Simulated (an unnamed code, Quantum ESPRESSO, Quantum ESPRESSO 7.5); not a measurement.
# honeycomb BeS, 1 layer: capacitance across a vacuum gap

How does the Fermi level of honeycomb BeS, 1 layer move as charge is added against a counter-electrode?

Calculated with Quantum ESPRESSO 7.5; plane-wave DFT, PBE, GBRV ultrasoft pseudopotentials (geometry by the unnamed code with PAW datasets; geometry under PBE).

### Step 1. The starting structure

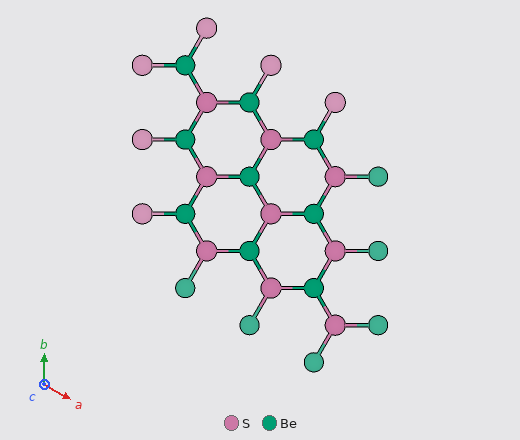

The starting structure, seen from above (sulfur pink, beryllium teal). 3×3×1 cells are drawn. Some periodic images of atoms are drawn too.

The cell holds 2 atoms: 1 S and 1 Be. Its edges and angles: a = 3.460 Å, b = 3.460 Å, c = 16.000 Å, α = 90.0°, β = 90.0°, γ = 120.0°. It derives from BeS. Vacuum lies along c.

This sheet is a model structure: its symmetry is held, and its stability is not tested here.

### Step 2. Geometry from the unnamed code

The geometry comes first, from a plane-wave PAW code, so that the later runs on this slab share one structure.

Input file input.yaml:

```yaml
crystal:
  lattice:
    - [3.46, 0.0, 0.0]
    - [-1.73, 2.9964478971, 0.0]
    - [0.0, 0.0, 16.0]
  atoms:
    - { symbol: S, position: [0.6666666667, 0.3333333333, 0.5] }
    - { symbol: Be, position: [0.3333333333, 0.6666666667, 0.5] }
kpoints:
  mp_grid: { grid: [12, 12, 1] }
hamiltonian:
  xc: pbe
scf:
  occupations: { method: fermi_dirac, width: 0.05 }
  convergence: { dr2_threshold: 1.0e-08 }
efield:
  axis: 3
  dipole_correction: true
  ramp_position: 0.97
  ramp_width: 0.04
relax:
  f_tol: 0.01
  cell: { fix: [c, alpha, beta] }
output:
  write_potential: true
  write_density: true
  volumetric_format: npy
```

The run is started by

```bash
$ dft run input.yaml --threads 2 --pin off --max-ram 4096MiB --backend cpu --events-out ev --progress --plain --runs-dir out
```

Numbers of over 12 decimals in the logs are rounded to 6 here.

Output:

```text
Warning: relax.cell: scf.convergence.dr2_threshold = 1e-8 eV is looser than the 2e-10 eV advised for a relaxation that steers and ends on the stress (1e-10 eV for each atom of the cell: 2). What an SCF threshold leaves in a stress goes as its square root, and in the free energy as the threshold itself, and one threshold admits the most on a small cell: [figures from the program's tests cut] Set scf.convergence.dr2_threshold to 2e-10 eV or tighter. The threshold is an SCF's pass mark: one that does not reach it within its budget of iterations ends unconverged, or closes short of it on a stop that the run arms, and scf.convergence.dr2_threshold's page says what that costs each kind of run
Engine: dft, aarch64-unknown-linux-gnu
Pseudopotentials: kind: paw
Pseudopotential: S, paw, valence charge 6, recommended cutoff 420 eV (normal), S.paw
Pseudopotential: Be, paw, valence charge 2, recommended cutoff 420 eV (normal), Be.paw
Functional definition: PBE
  parameter kappa = 0.804
  parameter beta = 0.066725
  exchange = pbe_x(kappa = kappa, mu = beta*pi^2/3)
  correlation = pbe_c(beta = beta)
Crystal: 2 atoms, lattice volume = 165.883 Å³
Basis set: ecut = 420 eV, 3239 PW (Γ), exchange–correlation on 48×48×216 points (8 copies of the dense FFT grid, shifted against one another)
Bands: 8, of which v1, the nominal top of the filled ones, is band 4 counted from 1 (3 counted from 0)
Symmetry: 6 space group operations
k-points: 19 of 144 (time reversal used)
Non-local potential: S, projectors of the file, l = 0: 2, l = 1: 2, l = 2: 2
Non-local potential: Be, projectors of the file, l = 0: 2, l = 1: 2, l = 2: 1
PAW form: soft (Blöchl's): semilocal exchange-correlation on the pseudo side does not see the compensation charge
PAW one-centre angular grid: S, 110 points (default); XC on 64 Gauss nodes
PAW one-centre angular grid: Be, 110 points (default); XC on 64 Gauss nodes
Initial density: superposition of atomic densities (neutral atoms: chi_scale 0, normalization atom), corrected by the library's trained network
Initial wavefunctions: pseudopotential atomic-orbital guess
Functional: x = pbe(κ = 0.804, μ = 0.219515), c = pbe(β = 0.066725)
SCF iter   1: F=—  HF=-996.560928 eV  |F-HF|=—  |Δ(HF+E_count)|=         —  Δρ=9.22e-4  dr2=6.75e-3  ethr=1.77e-3  p=-0.000 e·Å  D=-4.03e-4 V/Å  ΔV_dip=0.01 eV  dr2_dipole=1.94e-7  V_vac-E_F(+/−)=3.73/3.72 eV  ⟨swp⟩=8.4  Hψ=1537  notcnv=0
efield: sawtooth ramp at fractional position 0.9700 (set: `efield.ramp_position`, or a place that a band, a saddle search or an elastic batch's reference lends), width 0.0400; the density the first Hamiltonian is built on has a dipole p = -0.000 e·Å; the dipole correction subtracts the counter field D = -4.03e-4 V/Å, which shifts the + side's vacuum level by +0.01 eV against the − side's; the planar-averaged density in the ramp window peaks in size at 4.8e-5 e/Å³
preconditioner: auto → none  [insulator: Δε(μ)=4.430 eV  Ē_g=11.257 eV  σ=0.050 eV  W_gap=1.00  n_scr=8 (ndim 8)  ℏωp=8.2 eV  f_vac=0.716  D(μ)=0.00/eV (n_scr^D=0)  ε∞_Penn≈1.5]
SCF iter   2: F=—  HF=-996.557390 eV  |F-HF|=—  |Δ(HF+E_count)|=   3.54e-3  Δρ=4.36e-4  dr2=8.64e-4  ethr=8.43e-5  p=-0.000 e·Å  D=-7.76e-5 V/Å  ΔV_dip=0.00 eV  dr2_dipole=5.25e-9  V_vac-E_F(+/−)=4.00/4.00 eV  ⟨swp⟩=2.8  Hψ=437  notcnv=0
SCF iter   3: F=—  HF=-996.557017 eV  |F-HF|=—  |Δ(HF+E_count)|=   3.73e-4  Δρ=1.19e-4  dr2=3.86e-5  ethr=1.08e-5  p=-0.000 e·Å  D=-1.97e-4 V/Å  ΔV_dip=0.00 eV  dr2_dipole=1.70e-7  V_vac-E_F(+/−)=4.16/4.16 eV  ⟨swp⟩=2.0  Hψ=250  notcnv=0
SCF iter   4: F=—  HF=-996.557051 eV  |F-HF|=—  |Δ(HF+E_count)|=   3.34e-5  Δρ=5.56e-5  dr2=1.09e-5  ethr=4.82e-7  p=0.000 e·Å  D=3.48e-4 V/Å  ΔV_dip=-0.01 eV  dr2_dipole=7.16e-7  V_vac-E_F(+/−)=4.19/4.19 eV  ⟨swp⟩=2.0  Hψ=300  notcnv=0
SCF iter   5: F=—  HF=-996.557052 eV  |F-HF|=—  |Δ(HF+E_count)|=   1.68e-6  Δρ=1.62e-5  dr2=1.05e-6  ethr=1.36e-7  p=-0.000 e·Å  D=-1.59e-4 V/Å  ΔV_dip=0.00 eV  dr2_dipole=1.49e-7  V_vac-E_F(+/−)=4.19/4.19 eV  ⟨swp⟩=2.2  Hψ=224  notcnv=0
SCF iter   6: F=—  HF=-996.557055 eV  |F-HF|=—  |Δ(HF+E_count)|=   2.20e-6  Δρ=8.10e-6  dr2=1.55e-7  ethr=1.31e-8  p=0.000 e·Å  D=5.00e-5 V/Å  ΔV_dip=-0.00 eV  dr2_dipole=1.55e-8  V_vac-E_F(+/−)=4.19/4.19 eV  ⟨swp⟩=2.3  Hψ=207  notcnv=0
SCF iter   7: F=—  HF=-996.557056 eV  |F-HF|=—  |Δ(HF+E_count)|=   9.77e-7  Δρ=2.76e-6  dr2=1.57e-8  ethr=1.94e-9  p=0.000 e·Å  D=1.51e-5 V/Å  ΔV_dip=-0.00 eV  dr2_dipole=1.38e-9  V_vac-E_F(+/−)=4.19/4.19 eV  ⟨swp⟩=2.5  Hψ=196  notcnv=0
SCF iter   8: F=-996.557056 eV  HF=-996.557056 eV  |F-HF|=5.03e-9  |Δ(HF+E_count)|=   1.60e-7  Δρ=5.20e-7  dr2=4.69e-10  ethr=1.25e-10  p=0.000 e·Å  D=2.23e-6 V/Å  ΔV_dip=-0.00 eV  dr2_dipole=3.05e-11  V_vac-E_F(+/−)=4.19/4.19 eV  ⟨swp⟩=9.1  Hψ=777  notcnv=0
SCF 1 converged in 8 iterations: F = -996.557056 eV  dr2 = 4.69e-10
  greatest PAW one-centre occupation: 0.847 electrons in one spin orbital (limit 2), on the S atom at site 0 (counted from 0), in its partial waves of l = 0
relax step   1: F+E_penalty+E_count = -996.55705579 eV  Δ(F+E_penalty+E_count) = +0.000e0 eV  max|allowed force component| = 4.500e-6 eV/Å  Δτ_max = 0.0000 Å  P = -0.074 GPa  Ω = 165.883 Å³  fix = [c, alpha, beta]  reactions: c +0.000 GPa  (8 SCF iters, accepted)
Crystal: 2 atoms, lattice volume = 165.636 Å³
Basis set: ecut = 420 eV, 3227 PW (Γ), exchange–correlation on 48×48×216 points (8 copies of the dense FFT grid, shifted against one another)
Initial density: handed on by an earlier stage of this run
Initial wavefunctions: those handed on with the density
iter 1 solved again at ethr=1.54e-7 eV; its pass at ethr=3.10e-3 eV (dr2=1.23e-5 eV) is discarded
SCF iter   1: F=—  HF=-996.557203 eV  |F-HF|=—  |Δ(HF+E_count)|=         —  Δρ=7.25e-5  dr2=1.34e-5  ethr=1.54e-7  p=0.000 e·Å  D=2.23e-6 V/Å  ΔV_dip=-0.00 eV  dr2_dipole=3.51e-11  V_vac-E_F(+/−)=4.20/4.20 eV  ⟨swp⟩=2.6  Hψ=1445  notcnv=0
efield: sawtooth ramp at fractional position 0.9700 (set: `efield.ramp_position`, or a place that a band, a saddle search or an elastic batch's reference lends), width 0.0400; the density the first Hamiltonian is built on has a dipole p = 0.000 e·Å; the dipole correction subtracts the counter field D = 2.23e-6 V/Å, which shifts the + side's vacuum level by -0.00 eV against the − side's; the planar-averaged density in the ramp window peaks in size at 6.1e-8 e/Å³
[...]
Crystal: 2 atoms, lattice volume = 165.343 Å³
Basis set: ecut = 420 eV, 3221 PW (Γ), exchange–correlation on 48×48×216 points (8 copies of the dense FFT grid, shifted against one another)
iter 1 solved again at ethr=2.17e-7 eV; its pass at ethr=3.10e-3 eV (dr2=1.74e-5 eV) is discarded
SCF iter   1: F=—  HF=-996.557262 eV  |F-HF|=—  |Δ(HF+E_count)|=         —  Δρ=8.64e-5  dr2=1.90e-5  ethr=2.17e-7  p=-0.000 e·Å  D=-1.20e-5 V/Å  ΔV_dip=0.00 eV  dr2_dipole=1.17e-9  V_vac-E_F(+/−)=4.20/4.20 eV  ⟨swp⟩=2.8  Hψ=1462  notcnv=0
efield: sawtooth ramp at fractional position 0.9700 (set: `efield.ramp_position`, or a place that a band, a saddle search or an elastic batch's reference lends), width 0.0400; the density the first Hamiltonian is built on has a dipole p = -0.000 e·Å; the dipole correction subtracts the counter field D = -1.20e-5 V/Å, which shifts the + side's vacuum level by +0.00 eV against the − side's; the planar-averaged density in the ramp window peaks in size at 6.2e-8 e/Å³
preconditioner: auto → none  [insulator: Δε(μ)=4.475 eV  Ē_g=11.383 eV  σ=0.050 eV  W_gap=1.00  n_scr=8 (ndim 8)  ℏωp=8.2 eV  f_vac=0.707  D(μ)=0.00/eV (n_scr^D=0)  ε∞_Penn≈1.5]
SCF iter   2: F=—  HF=-996.557249 eV  |F-HF|=—  |Δ(HF+E_count)|=   1.26e-5  Δρ=2.78e-5  dr2=1.84e-6  ethr=2.17e-7  p=0.000 e·Å  D=1.34e-5 V/Å  ΔV_dip=-0.00 eV  dr2_dipole=6.74e-10  V_vac-E_F(+/−)=4.20/4.20 eV  ⟨swp⟩=2.0  Hψ=228  notcnv=0
SCF iter   3: F=—  HF=-996.557249 eV  |F-HF|=—  |Δ(HF+E_count)|=   7.40e-7  Δρ=3.66e-6  dr2=3.55e-8  ethr=2.30e-8  p=-0.000 e·Å  D=-2.32e-5 V/Å  ΔV_dip=0.00 eV  dr2_dipole=4.22e-9  V_vac-E_F(+/−)=4.19/4.19 eV  ⟨swp⟩=2.5  Hψ=221  notcnv=0
SCF iter   4: F=—  HF=-996.557249 eV  |F-HF|=—  |Δ(HF+E_count)|=   7.32e-9  Δρ=2.17e-6  dr2=2.82e-8  ethr=1.25e-10  p=0.000 e·Å  D=3.17e-5 V/Å  ΔV_dip=-0.00 eV  dr2_dipole=4.80e-9  V_vac-E_F(+/−)=4.19/4.19 eV  ⟨swp⟩=9.5  Hψ=832  notcnv=0
SCF iter   5: F=-996.557249 eV  HF=-996.557249 eV  |F-HF|=3.59e-11  |Δ(HF+E_count)|=   5.82e-9  Δρ=3.23e-7  dr2=1.66e-10  ethr=1.25e-10  p=0.000 e·Å  D=1.98e-6 V/Å  ΔV_dip=-0.00 eV  dr2_dipole=9.57e-12  V_vac-E_F(+/−)=4.19/4.19 eV  ⟨swp⟩=7.0  Hψ=848  notcnv=0
SCF 3 converged in 5 iterations: F = -996.557249 eV  dr2 = 1.66e-10
relax step   3: F+E_penalty+E_count = -996.55724875 eV  Δ(F+E_penalty+E_count) = -5.809e-5 eV  max|allowed force component| = 2.038e-5 eV/Å  Δτ_max = 0.0000 Å  P = +0.000 GPa  Ω = 165.343 Å³  energy of the carried Pulay correction = +6.255e-6 eV  fix = [c, alpha, beta]  reactions: c +0.000 GPa  (5 SCF iters, accepted)
Initial wavefunctions: pseudopotential atomic-orbital guess (no wavefunctions were taken with the density)
iter 1 solved again at ethr=1.53e-5 eV; its pass at ethr=3.10e-3 eV (dr2=1.23e-3 eV) is discarded
SCF iter   1: F=—  HF=-996.557247 eV  |F-HF|=—  |Δ(HF+E_count)|=         —  Δρ=2.64e-6  dr2=7.24e-9  ethr=1.53e-5  p=0.000 e·Å  D=1.98e-6 V/Å  ΔV_dip=-0.00 eV  dr2_dipole=7.99e-12  V_vac-E_F(+/−)=4.19/4.19 eV  ⟨swp⟩=2.5  Hψ=1942  notcnv=0
efield: sawtooth ramp at fractional position 0.9700 (set: `efield.ramp_position`, or a place that a band, a saddle search or an elastic batch's reference lends), width 0.0400; the density the first Hamiltonian is built on has a dipole p = 0.000 e·Å; the dipole correction subtracts the counter field D = 1.98e-6 V/Å, which shifts the + side's vacuum level by -0.00 eV against the − side's; the planar-averaged density in the ramp window peaks in size at 6.2e-8 e/Å³
eigensolver tolerance schedule: the retry pair's looser diagonalisation over-reported the residual by 169350.80 of it (diagonalisation noise at an unbounded share of the residual, at the tolerance the schedule requests for it); recorded, not acted on — ethr = c·dr2/N_el stays at c = 1.0e-1
preconditioner: auto → none  [insulator: Δε(μ)=4.476 eV  Ē_g=11.380 eV  σ=0.050 eV  W_gap=1.00  n_scr=8 (ndim 8)  ℏωp=8.2 eV  f_vac=0.707  D(μ)=0.00/eV (n_scr^D=0)  ε∞_Penn≈1.5]
SCF iter   2: F=—  HF=-996.557242 eV  |F-HF|=—  |Δ(HF+E_count)|=   4.43e-6  Δρ=1.53e-6  dr2=4.07e-9  ethr=9.05e-11  p=0.000 e·Å  D=4.08e-6 V/Å  ΔV_dip=-0.00 eV  dr2_dipole=3.39e-12  V_vac-E_F(+/−)=4.19/4.19 eV  ⟨swp⟩=13.2  Hψ=1329  notcnv=0
SCF iter   3: F=-996.557242 eV  HF=-996.557242 eV  |F-HF|=2.09e-10  |Δ(HF+E_count)|=  8.85e-10  Δρ=8.26e-7  dr2=9.10e-10  ethr=5.08e-11  p=0.000 e·Å  D=3.27e-6 V/Å  ΔV_dip=-0.00 eV  dr2_dipole=9.37e-15  V_vac-E_F(+/−)=4.19/4.19 eV  ⟨swp⟩=5.9  Hψ=778  notcnv=0
SCF 4 converged in 3 iterations: F = -996.557242 eV  dr2 = 9.10e-10
relax step   4: F+E_penalty+E_count = -996.55724220 eV  Δ(F+E_penalty+E_count) = +6.554e-6 eV  max|allowed force component| = 2.282e-5 eV/Å  Δτ_max = 0.0000 Å  P = +0.000 GPa  Ω = 165.343 Å³  fix = [c, alpha, beta]  reactions: c +0.000 GPa  stress off target by 2.81e-4 GPa on what of the cell is left free  SCF on the basis re-selected at this cell (its energy is not comparable with the rows above)  (3 SCF iters)
basis re-selected at this cell: Δ(F+E_penalty+E_count) = +6.554e-6 eV, ΔP = -0.000 GPa vs the last step (what re-selecting the basis moved, of the pressure what is left beyond the Pulay correction that the steps carried, after the strain that the cell walked since its last selection, with what the two solves' SCF thresholds leave and, on support functions, any second-order correction that the steps lacked; it is no m [...]
SCF converged after 3 iterations
Free energy (F): -996.557242 eV
Harris-Foulkes:  -996.557242 eV  (|F-HF|=2.09e-10)
Internal energy: -996.557242 eV  (E = F + TS)
E sigma→0 (E₀):  -996.557242 eV
Fermi energy:    -2.251538 eV
Dipole field:    D = 0.000003 V/Å  (p = 0.000003 e·Å, saw-weighted, corrected)
Work function:   Φ+ = 4.1942 eV   Φ− = 4.1942 eV
Levels:          The Fermi level and band energies are counted from a zero that moves with the ramp; work functions are not
--- Per-component energies (eV) ---
  E_band       = -71.096594
  E_kinetic    = 126.800759
  E_local      = -1280.415060  (includes V_loc(G=0)·N_el)
  E_nonlocal   = 33.017629
  E_hartree    = 581.697219
  E_xc         = -116.329930
  E_vxc        = -107.410633  (∫ρ·V_xc dr)
  E_paw        = -660.017164  (= ΣΔE_a)
  E_vpaw       = -6.483827  (= ΣTr[D̂ρ^β])
  E_aug_tail   = 0.000001  (compensation charges beyond the density's cutoff)
  E_efield     = 0.000000  (sawtooth field / dipole correction)
  E_vefield    = -0.000004  (∫n·V_field dr)
  E_ewald      = 318.689303
  E_smearing   = -0.000000  (= −TS)
  E_closure    = 0.000000  (closes the sum)
  Σ components = -996.557242   (vs F -996.557242, Δ=0.00e0)
--- Forces (eV/Å), atoms counted from 1 ---
  atom   1  S      0.00000000     0.00000000     0.00002264
  atom   2  Be     0.00000000     0.00000000    -0.00002300
  max |Σ_I F_I| component: 3.68e-7 eV/Å
--- Stress (GPa, compression-positive) ---
        0.000281       0.000000       0.000000
        0.000000       0.000281      -0.000000
        0.000000      -0.000000       0.000014
  P = ⅓ Tr σ = 0.0002 GPa (0.002 kbar)
--- Band table (eV; the first three rows and the last of 19) ---
  k-point 0: bands = ["-16.6407", "-6.5327", "-5.0365", "-5.0365", "0.5042", "1.7690", "2.0661", "2.0866"]
  k-point 1: bands = ["-16.5855", "-6.4504", "-5.3945", "-5.1643", "0.6655", "1.8611", "1.9169", "2.3226"]
  k-point 2: bands = ["-16.4273", "-6.2451", "-6.2101", "-5.4772", "0.9998", "1.8167", "2.0833", "2.7375"]
  k-point 18: bands = ["-15.4512", "-8.3099", "-8.1652", "-4.4805", "0.1282", "3.6028", "4.9389", "5.2139"]
--- Relaxed structure (3 steps of the walk, 3 accepted, 1 SCFs on fresh bases) ---
  F+E_penalty+E_count = -996.55724220 eV   max|allowed force component| = 2.282e-5 eV/Å   (the final SCF, on the basis selected at the relaxed cell)
  cell:  # Å, volume = 165.3425 Å³
    - [3.454355, 0.0, 0]
    - [-1.727177, 2.991559, 0]
    - [0, 0, 16.0]
  atoms:
    - { symbol: S, position: [0.666667, 0.333333, 0.500000] }
    - { symbol: Be, position: [0.333333, 0.666667, 0.500000] }
```

The job ended after 5.2 s (2 threads of Arm Neoverse V2, shared host; peak memory 0.38 GiB).

Relaxation path:

```csv
step,energy less that of the first step (eV),largest force component (eV/Å),pressure (GPa),volume (Å³)
1,0.0000,0.0000,-0.07,165.88
2,-0.0001,0.0000,-0.04,165.64
3,-0.0002,0.0000,0.00,165.34
4*,-0.0002,0.0000,0.00,165.34
```

Relaxation steps marked * repeat the geometry before them on a plane-wave basis chosen anew for their cell, so energy and pressure can jump there.

Forces are held to the 6 operations that the run works with; a distortion that breaks them can't arise in this run.

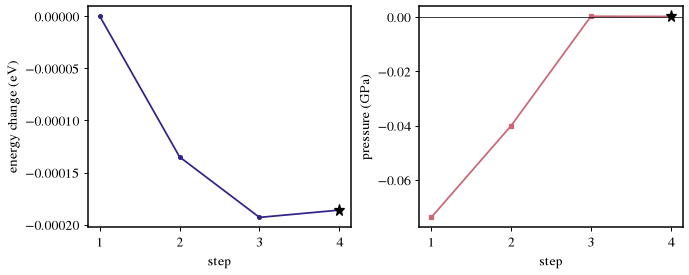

Energy and pressure along the relaxation. Stars mark steps on a basis chosen anew.

```csv
cell as run,before,after,change
a (Å),3.460,3.454,-0.2 %
b (Å),3.460,3.454,-0.2 %
```

The relaxed structure:

```xyz
2
Lattice="3.4544 0.0000 0.0000 -1.7272 2.9916 0.0000 0.0000 0.0000 16.0000" Properties=species:S:1:pos:R:3
S     1.7272    0.9972    8.0000
Be    0.0000    1.9944    8.0000
```

Numbers from this step:

* free energy: -996.5572 eV
* Fermi energy: -2.252 eV
* gap by band count: 4.476 eV
* symmetry operations: 6
* dipole along the normal: 3.12e-6 e·Å
* vacuum level at the upper face over a Fermi level inside the gap: 4.194 eV
* vacuum level at the lower face over a Fermi level inside the gap: 4.194 eV

(Continued in part 2 of 4.)

[Logs are printed without paths, hosts, clocks, repeated set-up lines and the standing remarks that a program may print on its own settings, such as how far it seeks lower states.]

[Hosts, paths, dates, database ids (printed as entryN), source tags and the programs' standing remarks are cut or masked in the printed files.]

[Maps of the electrostatic potential energy from the unnamed code leave out the sawtooth potential of an applied field or a dipole correction, so their vacuum need not be flat; planar profiles and work functions include it.]
